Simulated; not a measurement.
**Frequency calculation, with input and output: BF4 (charge −1)**

BF4, charge −1, computed with B3LYP/6-31G*, RKS.

The geometry was optimised with B3LYP/6-31G*. Figures and captions count atoms from 1; the log counts them from 0 in places.

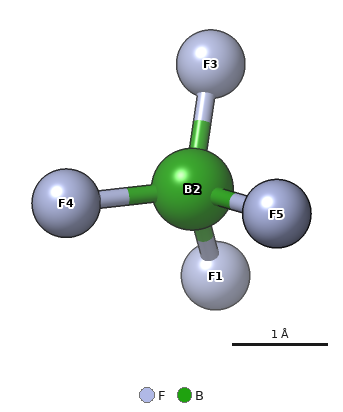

The structure as given in the input (ball-and-stick view, seen at a tilt; atoms are numbered from 1 in the order of the input). Bond lengths as drawn: B–F 1.41 Å.

**Results in brief**

```csv
quantity,value
outcome,converged
total energy,−424.499052 hartree
basis functions,75
largest force,0.001 eV/Å
zero-point energy,0.014655 hartree
"wavenumbers, lowest and highest",348 and 1142 cm⁻¹
hardware,"1 thread of Arm Neoverse V2, 24 GiB of memory available, shared host"
wall time,20 s
peak memory,0.12 GiB
```

**Input file**
```yaml
crystal:
  periodic: [false, false, false]
  atoms:
    - {symbol: F, position_ang: [-0.057284, -0.040293, 1.408023]}
    - {symbol: B, position_ang: [0.000001, -0.000003, 0.000011]}
    - {symbol: F, position_ang: [0.951603, -0.933637, -0.458508]}
    - {symbol: F, position_ang: [-1.266066, -0.319995, -0.531172]}
    - {symbol: F, position_ang: [0.371745, 1.293927, -0.418354]}
basis:
  gaussian:
    orbitals: "6-31G*"
total_charge: -1
hamiltonian:
  xc: {name: B3LYP}
phonons:
  temperatures:
    t_min: 298.15
    t_max: 298.15
    t_step: 1
```

Launch command:
```bash
dft run job.yaml --threads 1 --pin off --max-ram 3480MiB --events-out events.jsonl --progress --plain --runs-dir runs
```

**Log**
```
Functional definition: B3LYP
  name "B3LYP"
  parameter a0 = 0.2
  parameter ax = 0.72
  parameter ac = 0.81
  exchange = (1 - a0 - ax)*slater_x + ax*b88_x + a0*exact_x
  correlation = (1 - ac)*vwn_rpa_c + ac*lyp_c
649 factors; their error is unknown
mean field evaluation 1: about -11550.5923 eV, gradient 1.9e1 eV
mean field evaluation 2: about -11550.4290 eV, gradient 2.3e1 eV
mean field evaluation 4: about -11551.2171 eV, gradient 2.2e-1 eV
mean field evaluation 8: about -11551.2075 eV, gradient 1.0e-1 eV
mean field -11551.20752172 eV, -424.4990467335 hartree, gradient 1.5e-5 eV, S^2 0.000000; 0 other end points of the search recorded, 0 dependent functions left out
the calculation of the forces begins
reference -11551.20765314 eV, -424.4990515630 hartree; 21, 21 occupied and 54, 54 virtual orbitals, 649 factors
these checks for a lower state are left out or cut short: stability, starts, cluster_reference, orbital_swaps, neighbouring_geometries, increment
649 factors; their error is unknown
mean field evaluation 16: about -11551.2171 eV, gradient 1.3e-1 eV
mean field -11551.20750486 eV, -424.4990461140 hartree, gradient 2.9e-6 eV, S^2 0.000000; 0 other end points of the search recorded, 0 dependent functions left out
[... from here on the field's lines of each further geometry are left out, up to the last ...]
the calculation of the forces begins
reference -11551.20762533 eV, -424.4990505412 hartree; 21, 21 occupied and 54, 54 virtual orbitals, 649 factors
these checks for a lower state are left out or cut short: stability, starts, cluster_reference, orbital_swaps, neighbouring_geometries, increment
649 factors; their error is unknown
mean field evaluation 128: about -11551.2171 eV, gradient 1.4e-1 eV
mean field -11551.20749425 eV, -424.4990457239 hartree, gradient 1.0e-6 eV, S^2 0.000000; 0 other end points of the search recorded, 0 dependent functions left out
the calculation of the forces begins
reference -11551.20762565 eV, -424.4990505529 hartree; 21, 21 occupied and 54, 54 virtual orbitals, 649 factors
Total energy: -11551.20765314 eV, -424.4990515630 hartree
Atom 0 at    -0.057284    -0.040293     1.408023 Å, force    -0.000026    -0.000034     0.000864 eV/Å
Atom 1 at     0.000001    -0.000003     0.000011 Å, force    -0.000094     0.000143    -0.000671 eV/Å
Atom 2 at     0.951603    -0.933637    -0.458508 Å, force     0.000294    -0.000292    -0.000090 eV/Å
Atom 3 at    -1.266066    -0.319995    -0.531172 Å, force    -0.000262    -0.000081    -0.000064 eV/Å
Atom 4 at     0.371745     1.293927    -0.418354 Å, force     0.000089     0.000264    -0.000040 eV/Å
Dipole moment:     0.000004    -0.000006     0.000028 e Å
Vibrations: 347.59 347.59 516.61 516.61 516.62 762.65 1141.66 1141.68 1141.73 cm⁻¹, zero-point energy 0.398779 eV
```

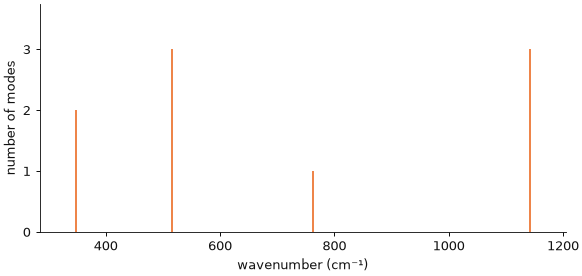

Harmonic vibrational wavenumbers from the force constants; neighbouring modes closer than 4 cm⁻¹ are counted in one stick. 9 modes from 348 to 1142 cm⁻¹, none imaginary.

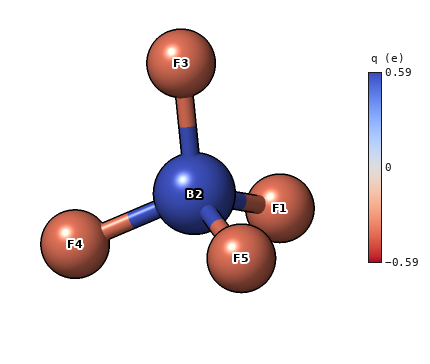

Mulliken charges, as the colour of each atom (ball-and-stick view, seen at a tilt; atoms are numbered from 1 in the order of the input; Mulliken charges depend strongly on the basis). By element: F −0.39 and B +0.57 e.
